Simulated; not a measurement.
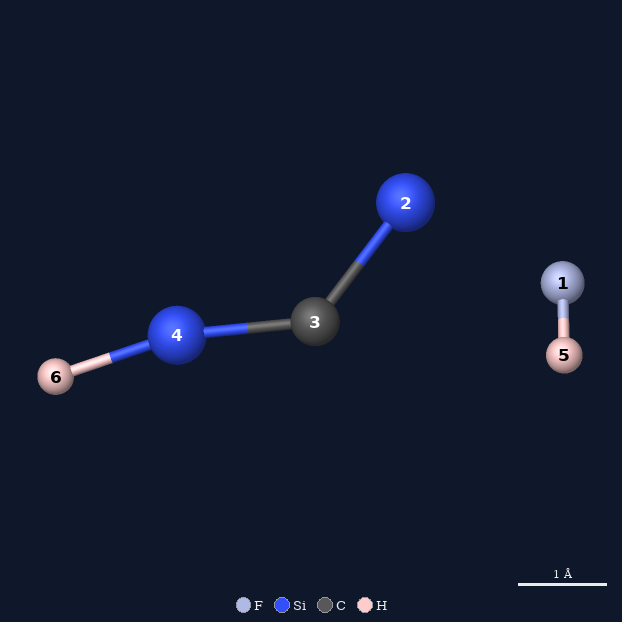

Numbered structure. State: charge +1, singlet. The geometry was computed by an optimisation with PBE0-D4/def2-TZVP. No frequency run is at hand to confirm it as a minimum.

Give these bond angles: Si2–C3–Si4, C3–Si4–H6.

```tsv
angle	degrees
Si2–C3–Si4	126.1
C3–Si4–H6	165.3
```

Time and hardware: a run of the PBE0-D4/def2-TZVP calculation behind this (6 atoms in its input) took 40 s on 2 threads of Intel Xeon Platinum 8259CL. The host was shared with other jobs. The program was a development build.
